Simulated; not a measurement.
## Single-point calculation, with input and output: GaN

The run: single-point calculation of GaN (4 atoms in the cell). Method and program: independent-particle optics of PBE with spin-orbit coupling bands, plane waves, PAW.

The structure was built on a prototype by a generator. The geometry comes from this level: r2SCAN. Figures and captions count atoms from 1; the log counts them from 0 in places.

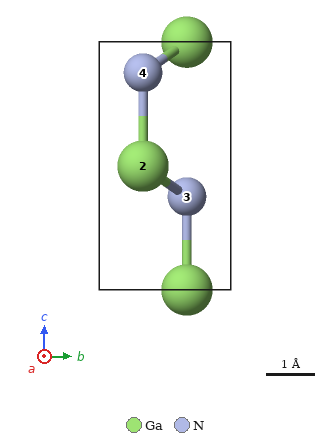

**Figure 1.** The input geometry (ball-and-stick view of the cell of the calculation, along the a axis; atoms are numbered from 1 in the order of the input). An atom can appear more than once, as a periodic image. Near neighbours in the periodic cell (some may lie outside the picture): Ga has 4 N at 1.95 Å; N has 4 Ga at 1.95 Å.

Input file
```yaml
crystal:
  lattice:
    - [3.1831494038, 0.0, 0.0]
    - [-1.5915747019, 2.7566882477, 0.0]
    - [0.0, 0.0, 5.1836255107]
  atoms:
    - { symbol: Ga, position: [0.3333333333, 0.6666666667, -0.0008868064] }
    - { symbol: Ga, position: [0.6666666667, 0.3333333333, 0.4991131936] }
    - { symbol: "N", position: [0.3333333333, 0.6666666667, 0.3758868064] }
    - { symbol: "N", position: [0.6666666667, 0.3333333333, 0.8758868064] }
kpoints:
  mp_grid: { grid: [6, 6, 4] }
hamiltonian:
  xc: pbe
scf:
  occupations: { method: fixed }
  n_extra_bands: 32
magnetization:
  noncollinear: true
  spin_orbit: true
output:
  optics: { e_range: [0, 14], de: 0.05, sigma: 0.1, bands: scf }
  write_density: true
  write_potential: true
  elf: true
  volumetric_format: npy
```

Run on 4 threads of Arm Neoverse V1, 24 GiB of memory available, shared host.

Command:
```bash
dft run input.yaml --threads 4 --pin off --max-ram 3686MiB --backend cpu --events-out ev --progress --plain --runs-dir out
```

What the program printed
```
scf.n_extra_bands = 32 over 36 filled bands (N_el = 36.0): the run solves 68 bands
Engine: dft, aarch64-unknown-linux-gnu
Pseudopotentials: kind: paw_fr
Pseudopotential: Ga, paw_fr, valence charge 13, recommended cutoff 420 eV (normal), Ga.paw#standard-fr
Pseudopotential: N, paw_fr, valence charge 5, recommended cutoff 420 eV (normal), N.paw#standard-fr
Functional definition: PBE
  parameter kappa = 0.804
  parameter beta = 0.06672455060314922
  exchange = pbe_x(kappa = kappa, mu = beta*pi^2/3)
  correlation = pbe_c(beta = beta)
non-collinear run that drives no moment, with spin-orbit: no starting moment large enough to seed its density (crystal.atoms[].spin), no starting occupations that ask for one, no magnetisation constraint and no magnetic field, so the semilocal B_xc is pinned to zero
Crystal: 4 atoms, lattice volume = 45.486 Å³
Basis set: ecut = 420 eV, 893 PW (Γ)
Bands: 68, of which v1, the nominal top of the filled ones, is band 36 counted from 1 (35 counted from 0)
Symmetry: 12 space group operations + 12 with time reversal
Magnetic group: BNS 186.204 (UNI 1434), of the structure as read, at distance tolerance 3.6e-5 Å
k-points: 21 of 144 (time reversal used)
Projection manifold: j_resolved (fully-relativistic pseudo-atomic orbitals)
Non-local potential: Ga, projectors of the file, l = 0: 2, l = 1: 4, l = 2: 6, l = 3: 2
Non-local potential: N, projectors of the file, l = 0: 2, l = 1: 4, l = 2: 2
PAW form: soft (Blöchl's): semilocal exchange-correlation on the pseudo side does not see the compensation charge
PAW one-centre angular grid: Ga, 590 points (default); XC on 64 Gauss nodes
PAW one-centre angular grid: N, 110 points (default); XC on 64 Gauss nodes
Initial density: superposition of atomic densities (chi_scale 0.1, normalization cell, long waves kept (reshape's long-wave potential 0.00 eV rms))
Initial wavefunctions: pseudopotential atomic-orbital guess
Functional: x = pbe(κ = 0.804, μ = 0.2195149727645171), c = pbe(β = 0.06672455060314922)
SCF iter   1: F=—  HF=-8337.328100 eV  |F-HF|=—  |Δ(HF+E_count)|=         —  Δρ=1.06e-1  dr2=4.93e0  dr2_m=0.00e0 (ungated)  ethr=3.10e-3  |M|=0.00e0 ∫|m|=0.00e0 μB  |m|>n=0.0e0 m-floor=0.0e0 τ_xc=0.0e0  β_m=0.30  ⟨swp⟩=4.2  Hψ=6744  notcnv=0  defer=558
preconditioner: auto → Resta (q_TF=auto, 2.624 Å⁻¹)  ε∞=2.8  [insulator: Δε(μ)=2.742 eV  Ē_g=24.912 eV  n_scr=22 (ndim 8)  ℏωp=33.0 eV  f_vac=0.000  ε∞_Penn≈2.8]
spin=Noncollinear: Resta preconditioning applied to the charge; magnetization (m_x, m_y, m_z) channels mix plain (no charge-response kernel on spin).
SCF iter   2: F=—  HF=-8336.247706 eV  |F-HF|=—  |Δ(HF+E_count)|=    1.08e0  Δρ=5.68e-2  dr2=1.21e0  dr2_m=0.00e0 (ungated)  ethr=3.10e-3  |M|=0.00e0 ∫|m|=0.00e0 μB  |m|>n=0.0e0 m-floor=0.0e0 τ_xc=0.0e0  β_m=0.44  ⟨swp⟩=2.0  Hψ=1930  notcnv=0  defer=559
SCF iter   3: F=—  HF=-8335.973884 eV  |F-HF|=—  |Δ(HF+E_count)|=   2.74e-1  Δρ=2.19e-2  dr2=1.19e-1  dr2_m=0.00e0 (ungated)  ethr=3.10e-3  |M|=0.00e0 ∫|m|=0.00e0 μB  |m|>n=0.0e0 m-floor=0.0e0 τ_xc=0.0e0  β_m=0.67  ⟨swp⟩=2.0  Hψ=1220  notcnv=0  defer=576
SCF iter   4: F=—  HF=-8335.965558 eV  |F-HF|=—  |Δ(HF+E_count)|=   8.33e-3  Δρ=2.93e-3  dr2=4.07e-3  dr2_m=0.00e0 (ungated)  ethr=3.30e-4  |M|=0.00e0 ∫|m|=0.00e0 μB  |m|>n=0.0e0 m-floor=0.0e0 τ_xc=0.0e0  β_m=0.59  ⟨swp⟩=3.0  Hψ=2174  notcnv=0  defer=584
SCF iter   5: F=—  HF=-8335.964194 eV  |F-HF|=—  |Δ(HF+E_count)|=   1.36e-3  Δρ=1.90e-3  dr2=1.08e-3  dr2_m=0.00e0 (ungated)  ethr=1.13e-5  |M|=0.00e0 ∫|m|=0.00e0 μB  |m|>n=0.0e0 m-floor=0.0e0 τ_xc=0.0e0  β_m=0.80  ⟨swp⟩=2.0  Hψ=1710  notcnv=0  defer=588
SCF iter   6: F=—  HF=-8335.965240 eV  |F-HF|=—  |Δ(HF+E_count)|=   1.05e-3  Δρ=3.48e-4  dr2=3.52e-5  dr2_m=0.00e0 (ungated)  ethr=3.00e-6  |M|=0.00e0 ∫|m|=0.00e0 μB  |m|>n=0.0e0 m-floor=0.0e0 τ_xc=0.0e0  β_m=0.90  ⟨swp⟩=2.6  Hψ=1718  notcnv=0  defer=588
SCF iter   7: F=—  HF=-8335.965286 eV  |F-HF|=—  |Δ(HF+E_count)|=   4.69e-5  Δρ=5.54e-5  dr2=1.12e-6  dr2_m=0.00e0 (ungated)  ethr=9.78e-8  |M|=0.00e0 ∫|m|=0.00e0 μB  |m|>n=0.0e0 m-floor=0.0e0 τ_xc=0.0e0  β_m=0.95  ⟨swp⟩=2.0  Hψ=1585  notcnv=0  defer=578
SCF iter   8: F=—  HF=-8335.965293 eV  |F-HF|=—  |Δ(HF+E_count)|=   6.24e-6  Δρ=1.06e-5  dr2=4.11e-8  dr2_m=0.00e0 (ungated)  ethr=3.11e-9  |M|=0.00e0 ∫|m|=0.00e0 μB  |m|>n=0.0e0 m-floor=0.0e0 τ_xc=0.0e0  β_m=0.97  ⟨swp⟩=2.0  Hψ=1738  notcnv=0  defer=550
SCF iter   9: F=—  HF=-8335.965293 eV  |F-HF|=—  |Δ(HF+E_count)|=   5.21e-8  Δρ=1.50e-6  dr2=8.51e-10  dr2_m=0.00e0 (ungated)  ethr=1.14e-10  |M|=0.00e0 ∫|m|=0.00e0 μB  |m|>n=0.0e0 m-floor=0.0e0 τ_xc=0.0e0  β_m=0.99  ⟨swp⟩=2.0  Hψ=1619  notcnv=0  defer=550
SCF iter  10: F=—  HF=-8335.965293 eV  |F-HF|=—  |Δ(HF+E_count)|=   1.10e-9  Δρ=2.35e-7  dr2=1.79e-11  dr2_m=0.00e0 (ungated)  ethr=2.36e-12  |M|=0.00e0 ∫|m|=0.00e0 μB  |m|>n=0.0e0 m-floor=0.0e0 τ_xc=0.0e0  β_m=0.99  ⟨swp⟩=2.0  Hψ=1626  notcnv=0  defer=550
SCF iter  11: F=-8335.965293 eV  HF=-8335.965293 eV  |F-HF|=1.82e-12  |Δ(HF+E_count)|=  2.00e-11  Δρ=4.64e-8  dr2=5.10e-13  dr2_m=0.00e0 (ungated)  ethr=1.00e-12  |M|=0.00e0 ∫|m|=0.00e0 μB  |m|>n=0.0e0 m-floor=0.0e0 τ_xc=0.0e0  ⟨swp⟩=10.9  Hψ=7801  notcnv=0
SCF 1 converged in 11 iterations: F = -8335.965293 eV  dr2 = 5.10e-13
  greatest PAW one-centre occupation: 0.995 electrons in one spin orbital (limit 2), on the Ga atom at site 0 (counted from 0), in its partial waves of l = 2
```

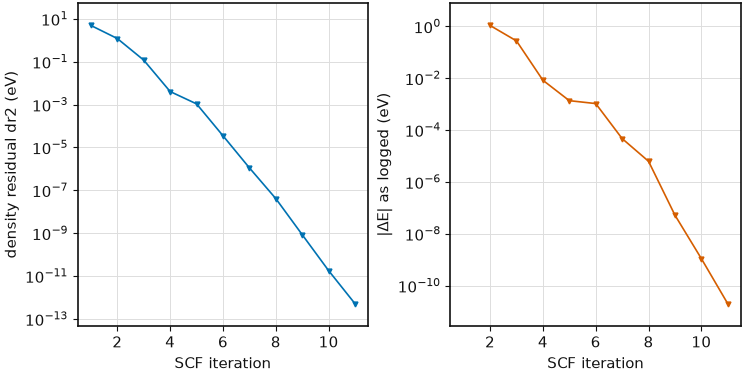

**Figure 2.** Convergence of the self-consistent field: density residual dr2 and size of the energy change against the SCF iteration. The residual falls at every step.

```
Optics k sum: 0 of 21 k-points
Optics k sum: 2 of 21 k-points
Optics k sum: 3 of 21 k-points
Optics k sum: 4 of 21 k-points
Optics k sum: 5 of 21 k-points
Optics k sum: 6 of 21 k-points
Optics k sum: 7 of 21 k-points
Optics k sum: 8 of 21 k-points
Optics k sum: 9 of 21 k-points
Optics k sum: 10 of 21 k-points
Optics k sum: 11 of 21 k-points
Optics k sum: 12 of 21 k-points
Optics k sum: 13 of 21 k-points
Optics k sum: 14 of 21 k-points
Optics k sum: 15 of 21 k-points
Optics k sum: 16 of 21 k-points
Optics k sum: 17 of 21 k-points
Optics k sum: 18 of 21 k-points
Optics k sum: 19 of 21 k-points
Optics k sum: 20 of 21 k-points
Optics k sum: 21 of 21 k-points
Optics k sum: 0 of 21 k-points
Optics k sum: 2 of 21 k-points
Optics k sum: 3 of 21 k-points
Optics k sum: 4 of 21 k-points
Optics k sum: 5 of 21 k-points
Optics k sum: 6 of 21 k-points
Optics k sum: 7 of 21 k-points
Optics k sum: 8 of 21 k-points
Optics k sum: 9 of 21 k-points
Optics k sum: 10 of 21 k-points
Optics k sum: 11 of 21 k-points
Optics k sum: 12 of 21 k-points
Optics k sum: 13 of 21 k-points
Optics k sum: 14 of 21 k-points
Optics k sum: 15 of 21 k-points
Optics k sum: 16 of 21 k-points
Optics k sum: 17 of 21 k-points
Optics k sum: 18 of 21 k-points
Optics k sum: 19 of 21 k-points
Optics k sum: 20 of 21 k-points
Optics k sum: 21 of 21 k-points
SCF converged after 11 iterations
Magnetization: |M| = 0.0000 μB,  M = (+0.0000, +0.0000, +0.0000) μB
Absolute magnetization: 0.0000 μB (∫|m|)
  site 0: m = (+0.0000, +0.0000, +0.0000) μB, |m| = 0.0000 μB  (R = 0.80 Å)
  site 1: m = (+0.0000, +0.0000, +0.0000) μB, |m| = 0.0000 μB  (R = 0.80 Å)
  site 2: m = (+0.0000, +0.0000, +0.0000) μB, |m| = 0.0000 μB  (R = 0.80 Å)
  site 3: m = (+0.0000, +0.0000, +0.0000) μB, |m| = 0.0000 μB  (R = 0.80 Å)
Free energy (F): -8335.965293 eV
Harris-Foulkes:  -8335.965293 eV  (|F-HF|=1.82e-12)
Internal energy: -8335.965293 eV  (E = F + TS)
E sigma→0 (E₀):  -8335.965293 eV
Fermi energy:    9.768097 eV
--- Per-component energies (eV) ---
  E_band       = -7.918217
  E_kinetic    = 494.998965
  E_local      = -3897.321779  (includes V_loc(G=0)·N_el)
  E_nonlocal   = 949.118878
  E_hartree    = 1794.511814
  E_xc         = -257.819066
  E_vxc        = -268.572720  (∫ρ·V_xc dr)
  E_paw        = -4241.321923  (= ΣΔE_a)
  E_vpaw       = -875.165298  (= ΣTr[D̂ρ^β])
  E_aug_tail   = 0.000124  (compensation charges beyond the density's cutoff)
  E_ewald      = -3178.132305
  E_smearing   = -0.000000  (= −TS)
  E_closure    = -0.000000  (closes the sum)
  Σ components = -8335.965293   (vs F -8335.965293, Δ=0.00e0)
--- Band table (eV; the first three rows and the last of 21) ---
  k-point 0: bands = ["-6.2498", "-6.2498", "-5.3473", "-5.3473", "-3.9156", "-3.9156", "-3.9033", "-3.9033", "-3.8704", "-3.8704", "-3.5404", "-3.5404", "-3.5248", "-3.5248", "-3.4118", "-3.4118", "-3.3619", "-3.3619", "-3.3416", "-3.3416", "-3.2157", "-3.2157", "-2.0823", "-2.0823", "2.6880", "2.6880", "8.7145", "8.7145", "8.7402", "8.7402", "9.7248", "9.7248", "9.7629", "9.7629", "9.7681", "9.7681", "11.6980", "11.6980", "14.0438", "14.0438", "18.9802", "18.9802", "19.5647", "19.5647", "19.7836", "19.7836", "20.5439", "20.5439", "21.4071", "21.4071", "21.5888", "21.5888", "24.3600", "24.3600", "25.4149", "25.4149", "25.4374", "25.4374", "27.6484", "27.6484", "27.6553", "27.6553", "27.9522", "27.9522", "28.0561", "28.0561", "31.4897", "31.4897"]
  k-point 1: bands = ["-6.0750", "-6.0750", "-5.4191", "-5.4191", "-3.9115", "-3.9115", "-3.8795", "-3.8795", "-3.8608", "-3.8608", "-3.5738", "-3.5738", "-3.5230", "-3.5230", "-3.4052", "-3.4052", "-3.3412", "-3.3412", "-3.3210", "-3.3210", "-3.2322", "-3.2322", "-2.6152", "-2.6152", "3.7426", "3.7426", "8.2265", "8.2265", "8.8602", "8.8602", "8.8841", "8.8841", "9.6010", "9.6010", "9.6114", "9.6114", "12.8968", "12.8968", "14.1496", "14.1496", "18.5873", "18.5873", "19.2894", "19.2894", "19.7160", "19.7160", "19.8624", "19.8624", "20.9051", "20.9051", "21.0741", "21.0741", "24.9223", "24.9223", "26.2222", "26.2222", "26.2552", "26.2552", "27.4422", "27.4422", "28.5515", "28.5515", "28.5710", "28.5710", "30.1933", "30.1933", "31.7497", "31.7497"]
  k-point 2: bands = ["-5.6914", "-5.6914", "-5.6914", "-5.6914", "-3.8980", "-3.8980", "-3.8980", "-3.8980", "-3.7072", "-3.7072", "-3.7072", "-3.7072", "-3.4470", "-3.4470", "-3.4470", "-3.4470", "-3.2746", "-3.2746", "-3.2746", "-3.2746", "-3.2165", "-3.2165", "-3.2165", "-3.2165", "5.9152", "5.9152", "5.9152", "5.9152", "9.2238", "9.2238", "9.2238", "9.2238", "9.2421", "9.2421", "9.2421", "9.2421", "14.0350", "14.0350", "14.0350", "14.0350", "18.2547", "18.2547", "18.2547", "18.2547", "20.1182", "20.1182", "20.1182", "20.1182", "20.2822", "20.2822", "20.2822", "20.2822", "26.0871", "26.0871", "26.0871", "26.0871", "28.1535", "28.1535", "28.1535", "28.1535", "28.2015", "28.2015", "28.2015", "28.2015", "32.5001", "32.5001", "32.5001", "32.5001"]
  k-point 20: bands = ["-5.2088", "-5.2088", "-5.1485", "-5.1485", "-3.8365", "-3.8365", "-3.7461", "-3.7461", "-3.6679", "-3.6679", "-3.5244", "-3.5244", "-3.3952", "-3.3952", "-3.3258", "-3.3258", "-3.2794", "-3.2794", "-3.2484", "-3.2484", "-1.6937", "-1.6937", "-1.6022", "-1.6022", "3.5848", "3.5848", "3.5933", "3.5933", "5.5307", "5.5307", "5.5797", "5.5797", "8.2807", "8.2807", "8.2875", "8.2875", "16.1894", "16.1894", "16.2141", "16.2141", "17.0864", "17.0864", "17.1157", "17.1157", "18.8336", "18.8336", "18.8439", "18.8439", "23.7325", "23.7325", "23.7782", "23.7782", "23.8705", "23.8705", "24.0265", "24.0265", "27.7754", "27.7754", "27.7884", "27.7884", "32.1084", "32.1084", "32.2341", "32.2341", "34.7714", "34.7714", "34.7851", "34.7851"]
```

File rho_z.tsv
```
# z_ang	rho[e/angstrom^3]	m_x[e/angstrom^3]	m_y[e/angstrom^3]	m_z[e/angstrom^3]	m_norm[e/angstrom^3]
# format = dft-planar-average/11
# lattice	3.183149404	0.000000000	0.000000000
# lattice	-1.591574702	2.756688248	0.000000000
# lattice	0.000000000	0.000000000	5.183625511
# sites	4
# site	31	0.000000000	1.837792165	-0.004596872
# site	31	1.591574702	0.918896083	2.587215883
# site	7	0.000000000	1.837792165	1.948456439
# site	7	1.591574702	0.918896083	4.540269194
0.000000	2.188854e0	0.000000e0	0.000000e0	0.000000e0	0.000000e0
0.143990	1.742815e0	0.000000e0	0.000000e0	0.000000e0	0.000000e0
0.287979	1.017937e0	0.000000e0	0.000000e0	0.000000e0	0.000000e0
0.431969	5.139708e-1	0.000000e0	0.000000e0	0.000000e0	0.000000e0
0.575958	2.858744e-1	0.000000e0	0.000000e0	0.000000e0	0.000000e0
0.719948	1.988649e-1	0.000000e0	0.000000e0	0.000000e0	0.000000e0
0.863938	1.701109e-1	0.000000e0	0.000000e0	0.000000e0	0.000000e0
1.007927	1.746454e-1	0.000000e0	0.000000e0	0.000000e0	0.000000e0
1.151917	2.070861e-1	0.000000e0	0.000000e0	0.000000e0	0.000000e0
1.295906	2.700642e-1	0.000000e0	0.000000e0	0.000000e0	0.000000e0
1.439896	3.680075e-1	0.000000e0	0.000000e0	0.000000e0	0.000000e0
1.583886	4.954748e-1	0.000000e0	0.000000e0	0.000000e0	0.000000e0
1.727875	6.251389e-1	0.000000e0	0.000000e0	0.000000e0	0.000000e0
1.871865	7.367568e-1	0.000000e0	0.000000e0	0.000000e0	0.000000e0
2.015854	8.448861e-1	0.000000e0	0.000000e0	0.000000e0	0.000000e0
2.159844	1.025712e0	0.000000e0	0.000000e0	0.000000e0	0.000000e0
2.303834	1.415167e0	0.000000e0	0.000000e0	0.000000e0	0.000000e0
2.447823	1.964757e0	0.000000e0	0.000000e0	0.000000e0	0.000000e0
2.591813	2.188854e0	0.000000e0	0.000000e0	0.000000e0	0.000000e0
2.735802	1.742815e0	0.000000e0	0.000000e0	0.000000e0	0.000000e0
2.879792	1.017937e0	0.000000e0	0.000000e0	0.000000e0	0.000000e0
3.023782	5.139708e-1	0.000000e0	0.000000e0	0.000000e0	0.000000e0
3.167771	2.858744e-1	0.000000e0	0.000000e0	0.000000e0	0.000000e0
3.311761	1.988649e-1	0.000000e0	0.000000e0	0.000000e0	0.000000e0
3.455750	1.701109e-1	0.000000e0	0.000000e0	0.000000e0	0.000000e0
3.599740	1.746454e-1	0.000000e0	0.000000e0	0.000000e0	0.000000e0
3.743730	2.070861e-1	0.000000e0	0.000000e0	0.000000e0	0.000000e0
3.887719	2.700642e-1	0.000000e0	0.000000e0	0.000000e0	0.000000e0
4.031709	3.680075e-1	0.000000e0	0.000000e0	0.000000e0	0.000000e0
4.175698	4.954748e-1	0.000000e0	0.000000e0	0.000000e0	0.000000e0
4.319688	6.251389e-1	0.000000e0	0.000000e0	0.000000e0	0.000000e0
4.463678	7.367568e-1	0.000000e0	0.000000e0	0.000000e0	0.000000e0
4.607667	8.448861e-1	0.000000e0	0.000000e0	0.000000e0	0.000000e0
4.751657	1.025712e0	0.000000e0	0.000000e0	0.000000e0	0.000000e0
4.895646	1.415167e0	0.000000e0	0.000000e0	0.000000e0	0.000000e0
5.039636	1.964757e0	0.000000e0	0.000000e0	0.000000e0	0.000000e0
```

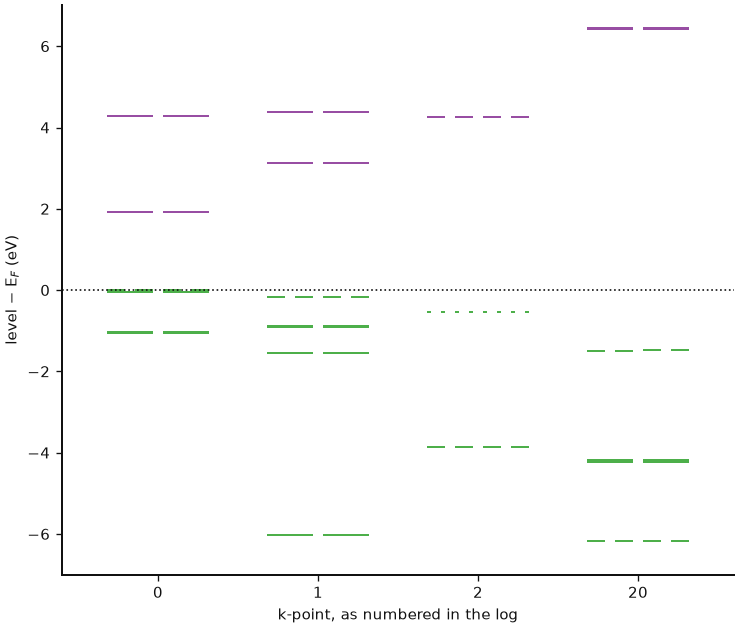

**Figure 3.** Kohn–Sham levels near the Fermi level (dotted) at the few k-points that the log prints; levels within 0.02 eV of each other stand side by side. Among these points the highest filled and lowest empty levels are 1.93 eV apart, which is the gap on the mesh.

Key numbers

```csv
quantity,value
outcome,converged
space group (tolerance 0.01 Å),P6₃mc (186)
electrons treated,36
free energy,−8335.9653 eV
Fermi energy,9.768 eV
gap on the k-point mesh,1.93 eV
net moment of the cell,0.00 μB
integrated absolute moment,0.00 μB
wall time,4.2 min (CPU time 10 min)
peak memory,0.98 GiB
```
